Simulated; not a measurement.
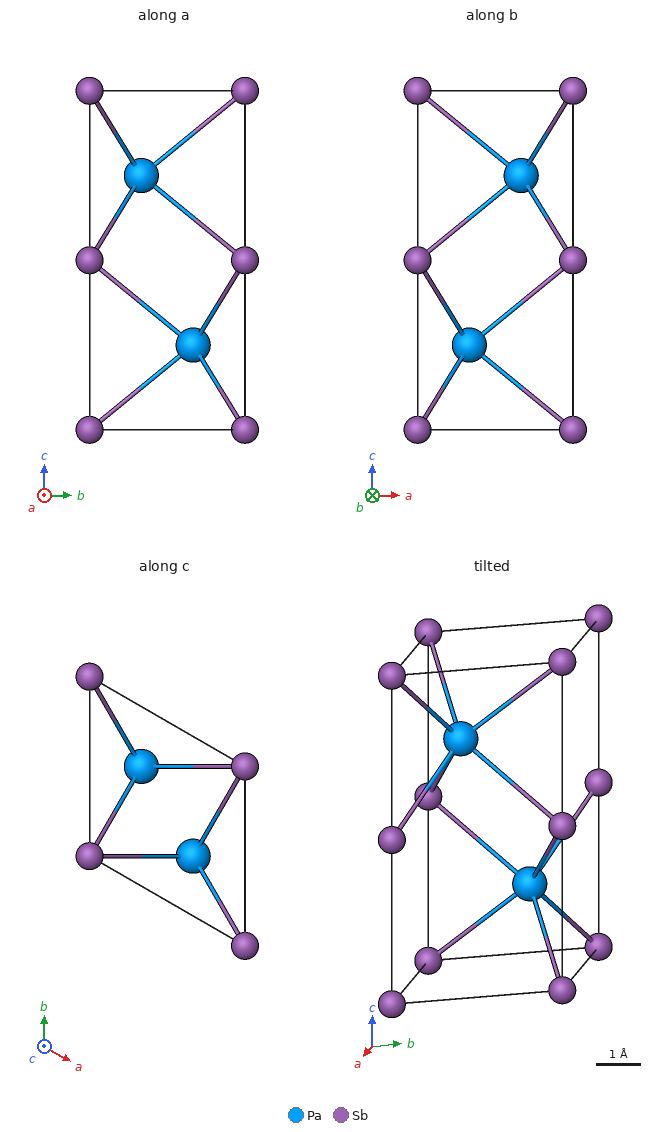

The crystal in a ball-and-stick representation, seen along the a axis, along the b axis, along the c axis and slightly off an axis. Lines trace the edges of the conventional unit cell.

Lattice parameters: a = 4.1643 Å, b = 4.1643 Å, c = 7.8656 Å, α = 90.000°, β = 90.000°, γ = 120.000°.

### Write down what is shown as a CIF in P1 with every atom of the cell.

```cif
data_structure
_symmetry_space_group_name_H-M 'P 1'
_symmetry_Int_Tables_number 1
_cell_length_a 4.1643
_cell_length_b 4.1643
_cell_length_c 7.8656
_cell_angle_alpha 90.000
_cell_angle_beta 90.000
_cell_angle_gamma 120.000
_cell_volume 118.13
loop_
_atom_site_label
_atom_site_type_symbol
_atom_site_fract_x
_atom_site_fract_y
_atom_site_fract_z
_atom_site_occupancy
Pa1 Pa 0.3333 0.6667 0.2500 1
Pa2 Pa 0.6667 0.3333 0.7500 1
Sb1 Sb 0.0000 0.0000 0.0000 1
Sb2 Sb 0.0000 0.0000 0.5000 1
```

It goes back to a structure type filled with these elements by a generator (whether the compound takes this form wasn't checked). The cell was then strained or its atoms displaced on purpose. It was set up as input for a calculation with the program.

Time and hardware: the PBE fixed-volume relaxation behind this (4 atoms in its input) was stopped at its time limit after 3.5 min of wall time on 2 threads of Arm Neoverse N1, with a peak memory of 1.1 GiB. The host was shared with other jobs. The program was a development build.
